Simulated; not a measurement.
# CH3AlFGa: what the fields show

| atom | x (Å) | y (Å) | z (Å) |
| --- | --- | --- | --- |
| C | -2.7067 | -2.7579 | 1.5462 |
| Al | -1.1661 | -2.1095 | 0.4919 |
| F | -1.6683 | -0.5990 | -0.3168 |
| Ga | 0.4792 | -0.7149 | -1.1035 |
| H | -3.5748 | -2.9270 | 0.8827 |
| H | -3.0097 | -1.9916 | 2.2833 |
| H | -2.5060 | -3.6946 | 2.0910 |

Geometry: B3LYP-D3(BJ)/def2-SVP.

Level of theory: isolated molecule in a Gaussian basis; Kohn-Sham density functional theory, functional PBE0.

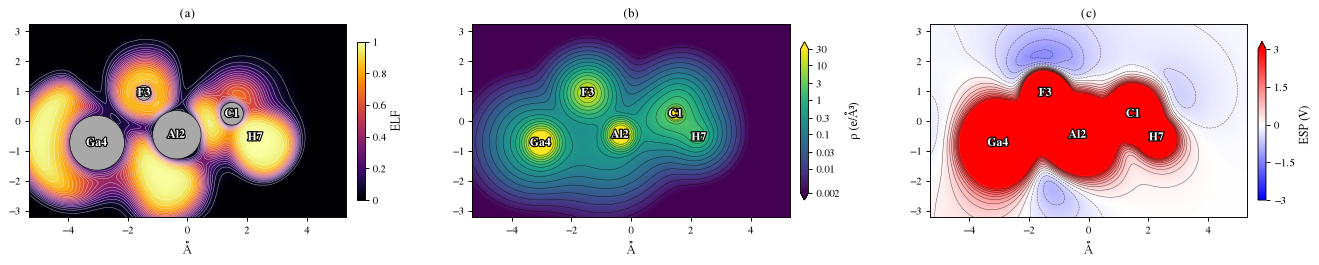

Figure 1. (a) electron localisation function; (b) total electron density; (c) electrostatic potential on the plane of atoms Al2, C1 and H7. Grey discs cover the atomic cores in the ELF map.

**What does the map show?**

The plane passes through C, Al, F, Ga and H nuclei.
Ga4···F3 (2.29 Å): the density falls to about 0.27 e/Å³ on the way; the ELF is about 0.10 at the midpoint.
Al–F (1.79 Å): ρ is about 0.64 e/Å³ halfway; the ELF peaks at about 0.85 in the valence shell of F, 0.6 Å from its nucleus, and is about 0.35 at the midpoint.
C–Al (1.98 Å): ρ is about 0.69 e/Å³ halfway; the ELF peaks at about 0.95 between the atoms (a shared but strongly polarised pair).
C–H (1.10 Å): ρ is about 1.9 e/Å³ halfway; the ELF climbs to about 1 towards the hydrogen, as it does in any bond to H (an ordinary covalent bond to hydrogen).
The ELF also peaks beside Al2 and F3, away from the bonds: lone-pair regions.
In this plane, outside the dense part of the molecule, the potential is most negative (−1.4 V) near F3.

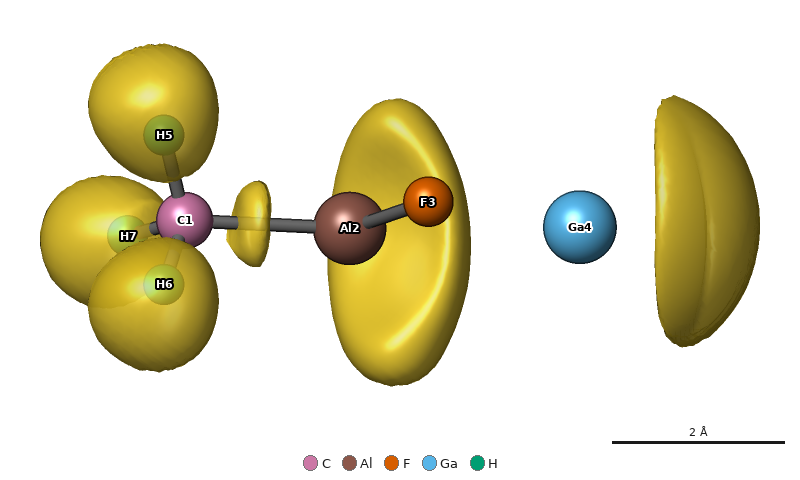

Figure 2. Isosurface of the electron localisation function at 0.9 (yellow), seen from one side. Only the valence region is drawn (cores and ρ < 0.01 e/Å³ removed).

**Identify the bonds, lone pairs and shells in this picture.**

At this value the surface marks out one region between bonded Al–C atoms (shared pairs), three regions around hydrogen nuclei, one lobe on Al, pointing away from the bonds (lone pairs) and one lobe on Ga, pointing away from the bonds (lone pairs).

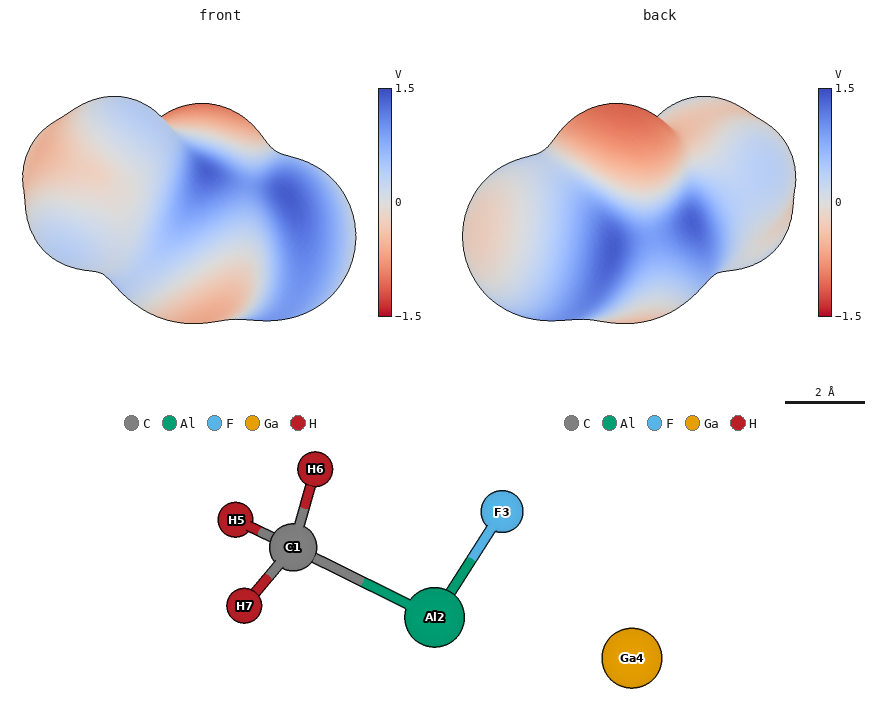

Figure 3. The molecular electrostatic potential painted on the density surface at 0.001 e/bohr³, seen from the front and from behind; red is negative and blue positive. The bare structure is drawn below in the same view.

**Where is the surface potential most negative and most positive?**

The most negative region (about −1.0 V) lies over F3, the most positive (about +1.4 V) over Al2 and Ga4.

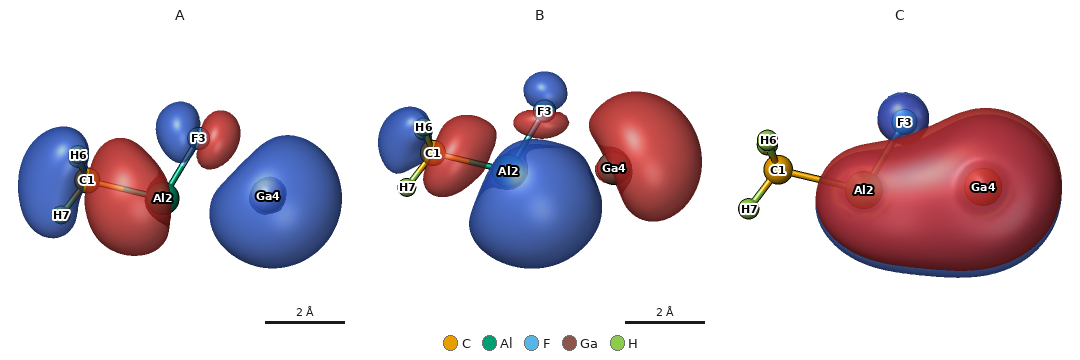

Figure 4. Three frontier orbitals at ±0.06 Å⁻³ᐟ² (blue and red are the two phases), in no order.

**Order the three orbitals by energy and name them.**

A is the HOMO−1 (−8.55 eV). It lies mainly on Ga4 (about 35 %), C1 (about 30 %), Al2 (about 15 %) and F3 (about 10 %). B is the HOMO (−5.11 eV). Its weight (Hirshfeld) is mainly on Al2 (about 45 %), Ga4 (about 40 %) and C1 (about 10 %). C is the LUMO (−2.17 eV). It lies mainly on Ga4 (about 65 %) and Al2 (about 30 %).

**What is the HOMO–LUMO gap?**

2.94 eV between the orbital energies.

Timing: the run behind this (7 atoms in its input) took 6.9 s (wall time) on 2 threads of Arm Neoverse V1. The command was `dft run input.yaml --threads 2 --pin off --max-ram 4350MiB --events-out events.jsonl --progress --plain --runs-dir runs`. The host was shared, so the time is rough. The program was a development build.
